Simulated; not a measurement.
**ClH₃Si···CH₄O: density, localisation and related maps**

The calculation's input:

```
crystal:
  periodic: [false, false, false]
  atoms:
    - {symbol: Si, position_ang: [-0.573499, -0.469668, -1.528794]}
    - {symbol: H, position_ang: [0.586382, 0.145357, -2.206602]}
    - {symbol: H, position_ang: [-0.201532, -1.568116, -0.609794]}
    - {symbol: H, position_ang: [-1.509166, 0.500997, -0.926823]}
    - {symbol: Cl, position_ang: [-1.653815, -1.395146, -3.048486]}
    - {symbol: H, position_ang: [1.704098, 0.494334, 0.283939]}
    - {symbol: O, position_ang: [0.773976, 0.723822, 0.352341]}
    - {symbol: C, position_ang: [0.323722, 0.441572, 1.664261]}
    - {symbol: H, position_ang: [0.868535, 1.028404, 2.409969]}
    - {symbol: H, position_ang: [-0.728668, 0.721628, 1.704017]}
    - {symbol: H, position_ang: [0.409966, -0.623183, 1.905872]}
basis:
  gaussian: {orbitals: def2-TZVPP}
hamiltonian: {xc: pbe0, dispersion: d4}
output: {orbitals: {seedname: orbitals}}
```

Run with:

```sh
dft run in.yaml --threads 4 --pin off --events-out ev --progress --plain --max-ram 9574MiB
```

The reactant side of a reaction path; geometry: PBE0-D4/def2-TZVP.

Computed with an electronic-structure code, RKS PBE0-D4/def2-TZVPP.

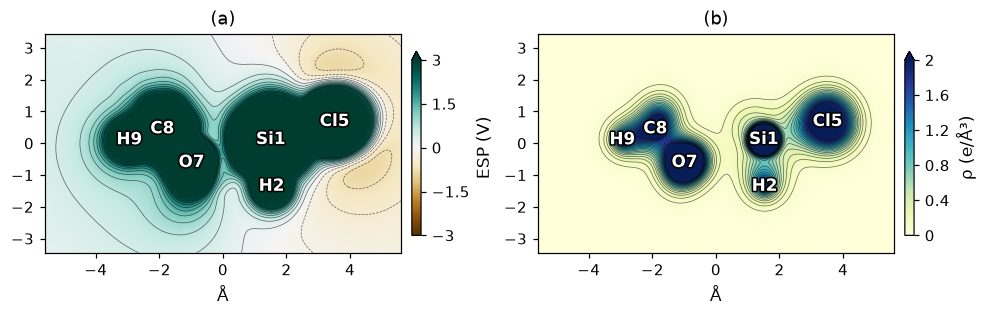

Figure 1. (a) molecular electrostatic potential; (b) electron density on the plane of atoms H2, Si1 and Cl5.

> What does the map show?

The section cuts through Si, H, Cl, O and C sites. Si1···O7 (2.60 Å): the density falls to about 0.14 e/Å³ on the way. C–O (1.42 Å): the density is about 2 e/Å³ at the midpoint, with its minimum of 1.8 e/Å³ about 0.5 Å from C. Si–Cl (2.08 Å): ρ is about 0.86 e/Å³ halfway. C–H (1.09 Å): the density is about 2 e/Å³ at the midpoint. Si–H (1.48 Å): the density is about 0.84 e/Å³ at the midpoint. Outside the dense part of the complex the potential is most negative (−0.9 V) near Cl5.

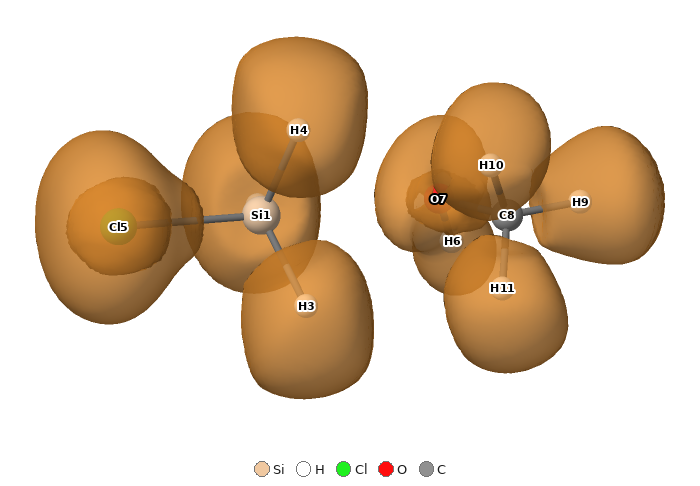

Figure 2. Isosurface of the ELF at 0.75 (orange), seen from one side. Only the valence region is drawn (cores and ρ < 0.01 e/Å³ removed).

> Where are the electrons localised?

The ELF exceeds this value in six regions around hydrogen nuclei, one region on Cl in which the atom's valence shell and bonds are merged and one joined region spread over several atoms (H, O), in which their bonds and any lone pairs are merged. Along the contacts the grid gives the following. Si1···O7 (2.60 Å): the ELF is about 0.10 at the midpoint. C–O (1.42 Å): the ELF peaks at about 0.85 between the atoms: a polar covalent bond.

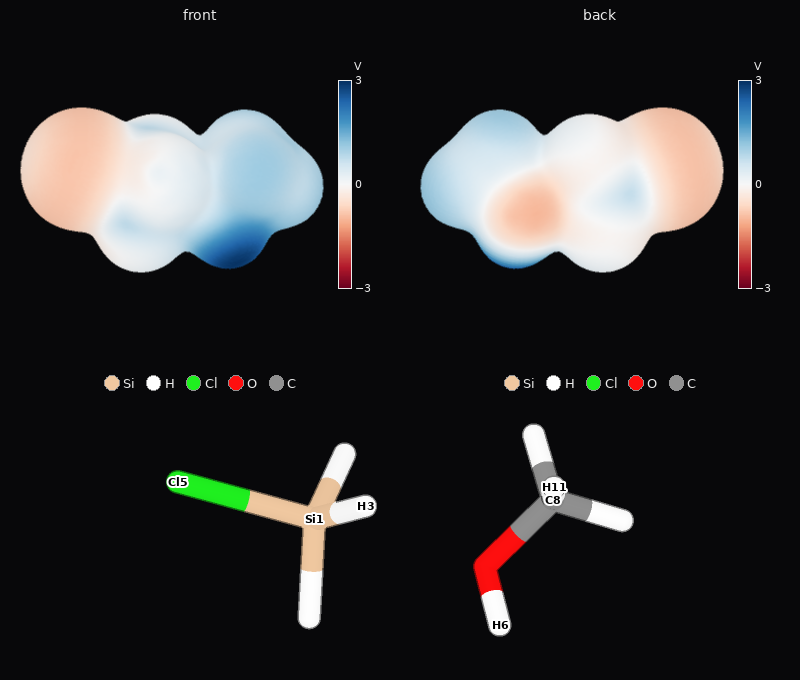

Figure 3. The electrostatic potential painted on the density surface at 0.002 e/bohr³, seen from the front and from behind; the colour scale runs from red (negative) to blue (positive). The bare structure is drawn below in the same view.

> Where is the surface potential most negative and most positive?

The most negative region (about −0.9 V) lies over O7, the most positive (about +2.8 V) over H6.

Run time: the PBE0-D4/def2-TZVPP run behind this (11 atoms in its input) took 2.7 s of wall time on 4 threads of Arm Neoverse V1. The host was shared, and the program was a development build.
